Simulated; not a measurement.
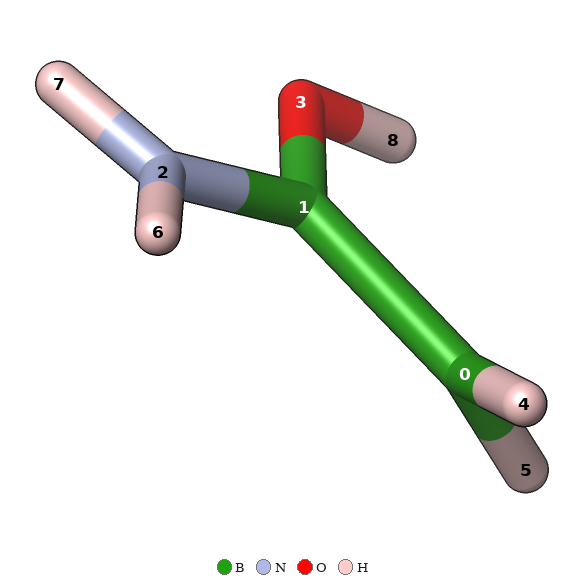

The picture shows the input geometry. Atoms are numbered from 0, in the order of the input.

Input file:

```yaml
crystal:
  periodic: [false, false, false]
  atoms:
    - {symbol: B, position_ang: [0.104593, 1.250895, -0.639342]}
    - {symbol: B, position_ang: [-0.104551, -0.171074, 0.278908]}
    - {symbol: N, position_ang: [0.487682, -1.374806, -0.135110]}
    - {symbol: O, position_ang: [-0.870310, -0.230217, 1.425826]}
    - {symbol: H, position_ang: [1.132551, 1.514467, -1.199886]}
    - {symbol: H, position_ang: [-0.778501, 2.054876, -0.775767]}
    - {symbol: H, position_ang: [1.123237, -1.431286, -0.909250]}
    - {symbol: H, position_ang: [0.314504, -2.253247, 0.326642]}
    - {symbol: H, position_ang: [-1.320603, 0.594091, 1.610879]}
basis:
  gaussian: {orbitals: def2-SVP}
hamiltonian: {xc: {name: BLYP}}
md: {timestep: 0.5 fs, n_steps: 50, ensemble: nvt_nose_hoover, temperature: 500, initial_velocities: maxwell_boltzmann, seed: 121}
```

Command:

```sh
dft run in.yaml --threads 2 --pin off --events-out ev --progress --plain --max-ram 4352MiB
```

Output (its end):

```
mean field -4966.60337854 eV, -182.5193076766 hartree, gradient 1.0e-5 eV, S^2 0.000000; 1 other end points of the search recorded, 0 dependent functions left out
the calculation of the forces begins
reference -4966.60369717 eV, -182.5193193861 hartree; 15, 15 occupied and 66, 66 virtual orbitals, 913 factors
md step    50: t =    25.00 fs  T =   309.0 K  F+E_penalty+E_count = -4966.60337854 eV  E_kin = 0.279600 eV  conserved = -4966.33031014 eV  (28 SCF iters)
Total energy: -4966.60369717 eV, -182.5193193861 hartree
Atom 0 at     0.097430     1.242028    -0.666792 Å, force     1.124064    -0.348867     0.250755 eV/Å
Atom 1 at    -0.109622    -0.193824     0.305255 Å, force    -0.676329     0.584351     0.068683 eV/Å
Atom 2 at     0.527063    -1.360785    -0.164051 Å, force    -0.700027    -1.938003     1.502456 eV/Å
Atom 3 at    -0.921564    -0.221872     1.464293 Å, force     1.815658    -2.488257    -1.004847 eV/Å
Atom 4 at     0.970499     1.273818    -1.545702 Å, force    -0.411108    -0.140992     0.089991 eV/Å
Atom 5 at    -0.362903     2.325631    -0.443460 Å, force    -0.514209     0.318721     0.020133 eV/Å
Atom 6 at     1.198579    -1.357821    -0.898020 Å, force     0.686420     0.199660    -0.970934 eV/Å
Atom 7 at     0.432442    -2.338792     0.245286 Å, force     0.037059     1.443686    -0.309024 eV/Å
Atom 8 at    -1.369961     0.587862     1.497953 Å, force    -1.361529     2.369701     0.352786 eV/Å
Dipole moment:     0.060008    -0.175290    -0.129719 e Å
```

The calculation finished and met its thresholds.

A run of the calculation behind this (9 atoms in its input) needed 46 s (wall time) on 2 threads of Intel Xeon at 2.8 GHz. The host was shared with other jobs. The program was a development build.
